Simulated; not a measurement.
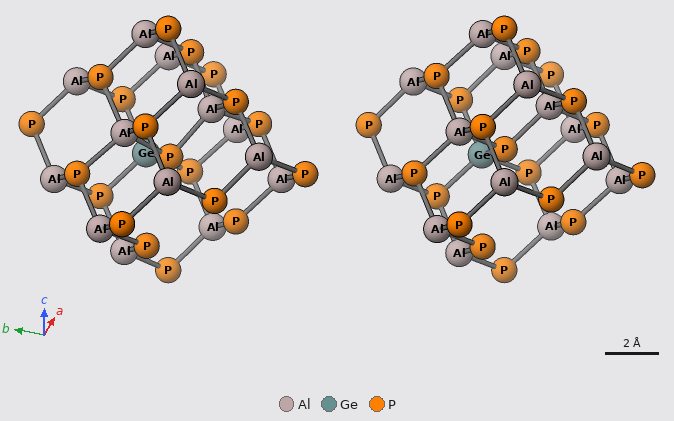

Two geometries of a defect cell of composition Al₃₀GeP₃₂ (cell charge +1), drawn at one scale. One is the start of a relaxation, the other its converged end. A ball-and-stick model of the atoms within 5.8 Å of the atom that moves most (axes of the cell of the calculation (origin shifted)), seen from a free direction.

Theory: DFT, PBEsol, PAW, plane waves. Settings: plane-wave cutoff 420 eV; k-point mesh 1 × 1 × 1; mesh shifted by (0.25, 0.25, 0.25); collinear spin; atoms relaxed in a fixed cell; force threshold 0.03 eV/Å; at most 80 steps.

### Which one is relaxed?

The left one is the relaxed one. The atom that moves furthest is a P atom (0.30 Å along [−1 −1 −2]). By element the largest moves are P 0.30 Å, Al 0.13 Å, Ge 0.08 Å. The lattice vectors keep their values. Among the contacts that change: Al–P 2.429 → 2.354 Å, Al–P 2.292 → 2.363 Å, Al–P 2.332 → 2.387 Å, Ge–P 2.419 → 2.370 Å. Bond angles that change, for instance: P–Ge–P 110.3° → 119.7°, P–Al–P 109.6° → 117.8°, Al–P–Al 109.0° → 100.8°. The energy falls by 0.605 eV per cell of the calculation in 3 geometry steps. The largest force component goes from 0.78 to 0.016 eV/Å. The program noted that the starting moments weren't kept. The run took 15 s on 1 × NVIDIA GB300 Max-Q with 8 threads of Arm Neoverse-V2, peak memory 1.9 GiB.

Limits of the set-up: the cell is charged, on a uniform background, and energies carry no finite-size correction.
